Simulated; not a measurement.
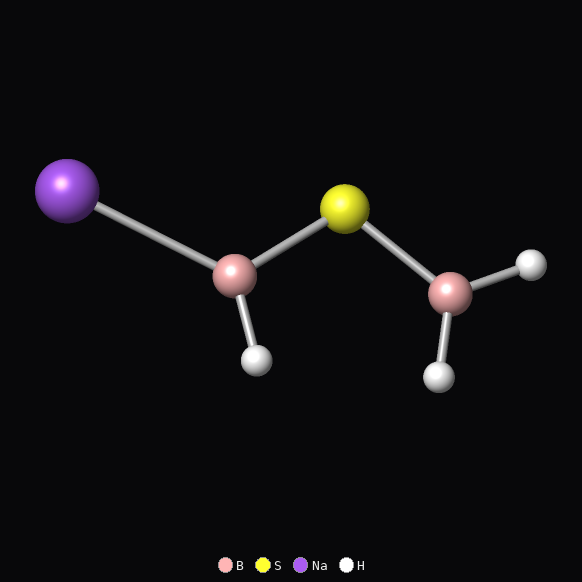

A ball-and-stick model of a molecule.

Computed geometry: PBE0-D4/def2-TZVP optimisation. No frequency run is at hand to confirm it as a minimum.

What does the picture show?

It has 7 atoms: 2 boron, 3 hydrogen, 1 sodium and 1 sulfur (B2H3NaS). SMILES: `BS[BH][Na]`. Among its groups: B–H bond. This geometry has Cs symmetry. All atoms lie on one plane. Coordination: 2 B trigonal planar; 1 S bent.

The parts below concern this one geometry. Atoms keep their numbers from picture to picture.

**Dipole moment**

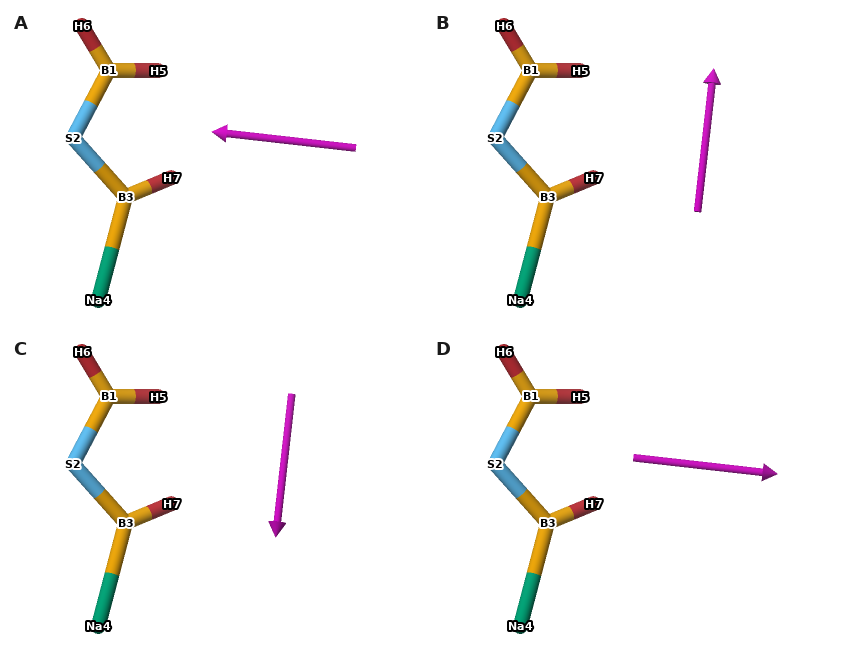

The same molecule four times, each with an arrow. No frequency run is at hand to confirm it as a minimum. Method: RKS PBE0-D4/def2-TZVP.

**Which arrow points along the dipole moment, from the negative to the positive end?**

C. The dipole moment is 6.57 D; it points from the side of H6 to the side of Na4 (the outermost atoms at the two ends).

**Charges**

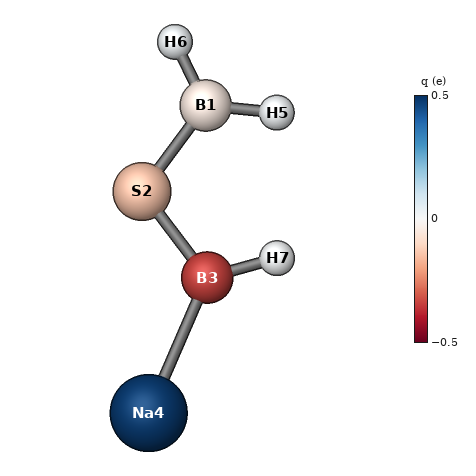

Atoms are coloured by their Mulliken charges. No frequency run is at hand to confirm it as a minimum. Properties computed with RKS PBE0-D4/def2-TZVP.

Give the Mulliken charges atom by atom.

```json
{"atom": "B1", "value (e)": "−0.05"}
{"atom": "S2", "value (e)": "−0.14"}
{"atom": "B3", "value (e)": "−0.34"}
{"atom": "Na4", "value (e)": "0.48"}
{"atom": "H5", "value (e)": "0.02"}
{"atom": "H6", "value (e)": "0.02"}
{"atom": "H7", "value (e)": "0.01"}
```

**Electronic properties**

No frequency run is at hand to confirm it as a minimum. Properties computed with RKS PBE0-D4/def2-TZVPP.

What does the calculation give?

- HOMO energy (Kohn–Sham orbital): −4.82 eV
- LUMO energy (Kohn–Sham orbital): −1.41 eV
- HOMO–LUMO gap: 3.41 eV
- dispersion correction: −11.6 kJ/mol

Mulliken values depend strongly on the basis set and can even reverse the polarity of a bond.

Wall times with 7 atoms in the input: PBE0-D4/def2-TZVPP, 2.8 s; PBE0-D4/def2-TZVP relaxation, 33 s. They ran on 2 threads of Arm Neoverse V2. Launch command: `dft run in.yaml --threads 2 --pin off --events-out ev --progress --plain --max-ram 4352MiB`. The times give a sense of scale, and aren't a controlled comparison. The hosts were shared, and the program was a development build.
